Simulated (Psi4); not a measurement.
# LiO (lithium oxide): UMP2/may-cc-pVTZ (density fitting, density fitting for correlation, sweep point 7)

What is the energy change on altering one bond length of LiO (lithium oxide) at UMP2/may-cc-pVTZ (density fitting, density fitting for correlation, sweep point 7)? 

The calculation is run with Psi4 1.11.

## (1) The structure to begin with

LiO: 2 atoms, total charge 0, spin state doublet. As SMILES, `[Li][O]`. The shape comes from GFN2-xTB, which is rough for such elements, and wasn't checked as a minimum.

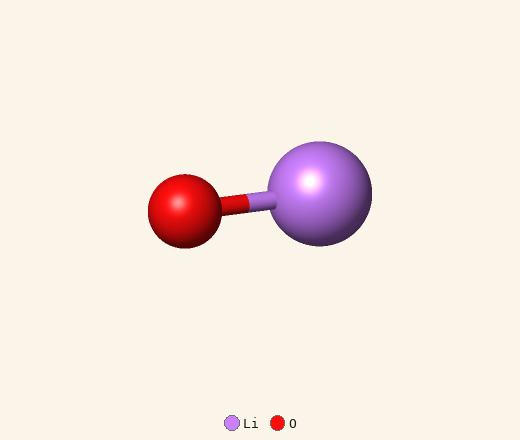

Viewed from a chosen angle; lithium purple, oxygen red.

## (2) A single-point energy at UMP2/may-cc-pVTZ (density fitting, density fitting for correlation, sweep point 7)

calc.inp reads:

```
memory 1600 mb

molecule molecule1 {
  0 2
  Li     0.000000     0.000000     0.000000
  O      0.000000     0.000000     1.565800
  units angstrom
  symmetry c1
}

set basis may-cc-pVTZ
set reference uhf
set puream true
set scf_type df
set num_frozen_docc 1
set maxiter 100

result, w = energy('mp2', return_wfn=True)
print_variables()
```

On the command line:

```bash
psi4 -n 1 calc.inp calc.out
```

calc.out:

```text
[...]
  Running in c1 symmetry.
[...]
  Nuclear repulsion =    8.111031457453059
[...]
  Multiplicity = 2
[...]
  Nalpha       = 6
  Nbeta        = 5
[...]
    Number of basis functions: 68
[...]
   @DF-UHF iter   1:   -82.23711590363584   -9.39634e-01   5.96080e-03 ADIIS/DIIS
[...]
   @DF-UHF iter  12:   -82.30706225136170   -6.60805e-12   4.55367e-09 DIIS
[...]
   @S^2 Observed:                7.582769781E-01
[...]
    Orbital Energies [Eh]
    ---------------------
    Alpha Occupied:
       1A    -20.475578     2A     -2.425966     3A     -1.187953
       4A     -0.506263     5A     -0.438256     6A     -0.413869
    Alpha Virtual:
       7A     -0.009215     8A      0.016976     9A      0.017787
      10A      0.023044    11A      0.030465    12A      0.057104
      13A      0.059708    14A      0.080936    15A      0.130853
      16A      0.157297    17A      0.160948    18A      0.204486
      19A      0.208555    20A      0.209290    21A      0.228629
      22A      0.240723    23A      0.256584    24A      0.289382
      25A      0.295016    26A      0.324365    27A      0.403252
[...]
  @DF-UHF Final Energy:   -82.30706225136170
   => Energetics <=
    Nuclear Repulsion Energy =              8.1110314574530591
    One-Electron Energy =                -130.7441260034583479
    Two-Electron Energy =                  40.3260322946435821
    Total Energy =                        -82.3070622513616996
  UHF NO Occupations:
  HONO-2 :    4  A 1.9982871
  HONO-1 :    5  A 1.9981423
[...]
 Multipole Moments:
 ------------------------------------------------------------------------------------
     Multipole            Electronic (a.u.)      Nuclear  (a.u.)        Total (a.u.)
 ------------------------------------------------------------------------------------
 L = 1.  Multiply by 2.5417464519 to convert [e a0] to [Debye]
 Dipole X            :          0.0000000            0.0000000            0.0000000
 Dipole Y            :          0.0000000            0.0000000            0.0000000
 Dipole Z            :         -3.5529503            1.0471304           -2.5058199
 Magnitude           :                                                    2.5058199
[...]
```

Wall time 2.8 s (1 thread of Intel Xeon Platinum 8259CL at 2.50GHz (Skylake/Cascade Lake), shared host); peak memory 0.25 GiB.

## (3) The distorted shape, same level

lio.in reads:

```
memory 1600 MB

molecule {
  0 2
  Li     0.000000     0.000000    -0.313200
  O      0.000000     0.000000     1.565800
  symmetry c1
}

set basis may-cc-pVTZ
set reference uhf
set puream true
set scf_type df
set num_frozen_docc 1
set maxiter 100

e = energy('mp2')
print_variables()
```

On the command line:

```bash
psi4 -n 1 lio.in lio.out
```

lio.out:

```text
[...]
  Running in c1 symmetry.
[...]
  Nuclear repulsion =    6.759048992059605
[...]
  Multiplicity = 2
[...]
  Nalpha       = 6
  Nbeta        = 5
[...]
    Number of basis functions: 68
[...]
   @DF-UHF iter   1:   -82.23591431674099   -9.67379e-01   5.65079e-03 ADIIS/DIIS
[...]
   @DF-UHF iter  12:   -82.30400901888558   -1.15961e-11   7.48567e-09 DIIS
[...]
   @S^2 Observed:                7.612079766E-01
[...]
    Orbital Energies [Eh]
    ---------------------
    Alpha Occupied:
       1A    -20.469434     2A     -2.467546     3A     -1.163561
       4A     -0.485904     5A     -0.410350     6A     -0.392669
    Alpha Virtual:
       7A     -0.016035     8A      0.015883     9A      0.016752
      10A      0.019292    11A      0.031205    12A      0.051816
      13A      0.054002    14A      0.078543    15A      0.124318
      16A      0.146895    17A      0.149596    18A      0.198318
      19A      0.201719    20A      0.202119    21A      0.226862
      22A      0.239643    23A      0.253446    24A      0.280080
      25A      0.284706    26A      0.331936    27A      0.385079
[...]
  @DF-UHF Final Energy:   -82.30400901888558
   => Energetics <=
    Nuclear Repulsion Energy =              6.7590489920596051
    One-Electron Energy =                -128.1478886535465449
    Two-Electron Energy =                  39.0848306426013750
    Total Energy =                        -82.3040090188855658
  UHF NO Occupations:
  HONO-2 :    4  A 1.9980304
  HONO-1 :    5  A 1.9976511
[...]
 Multipole Moments:
 ------------------------------------------------------------------------------------
     Multipole            Electronic (a.u.)      Nuclear  (a.u.)        Total (a.u.)
 ------------------------------------------------------------------------------------
 L = 1.  Multiply by 2.5417464519 to convert [e a0] to [Debye]
 Dipole X            :         -0.0000000            0.0000000           -0.0000000
 Dipole Y            :          0.0000000            0.0000000            0.0000000
 Dipole Z            :         -4.2605051            1.2565832           -3.0039218
 Magnitude           :                                                    3.0039218
[...]
```

Wall time 3.3 s (1 thread of Intel Xeon Platinum 8259CL at 2.50GHz (Skylake/Cascade Lake), shared host); peak memory 0.25 GiB.

## (4) What came out

Level: UMP2/may-cc-pVTZ (density fitting, density fitting for correlation, sweep point 7), 1 core orbital frozen.

```
                                                                   quantity         value
                                                  first shape: total energy  -82.52607 Eh
    first shape: HOMO energy (Hartree–Fock orbitals) (highest over α and β)      -9.84 eV
     first shape: LUMO energy (Hartree–Fock orbitals) (lowest over α and β)      -0.25 eV
                    first shape: correlation energy (1 core orbital frozen)    -219.0 mEh
                             first shape: ⟨S²⟩ of the reference determinant         0.758
                                              distorted shape: total energy  -82.52555 Eh
distorted shape: HOMO energy (Hartree–Fock orbitals) (highest over α and β)      -9.15 eV
 distorted shape: LUMO energy (Hartree–Fock orbitals) (lowest over α and β)      -0.44 eV
                distorted shape: correlation energy (1 core orbital frozen)    -221.5 mEh
                         distorted shape: ⟨S²⟩ of the reference determinant         0.761
         energy change with the Li1–O2 bond stretched from 1.566 to 1.879 Å      0.014 eV
```

**Reading.** With the Li1–O2 bond stretched from 1.566 to 1.879 Å the energy rises by 0.01 eV (1.4 kJ/mol). The first shape isn't relaxed at this level, so the change isn't measured from a minimum.
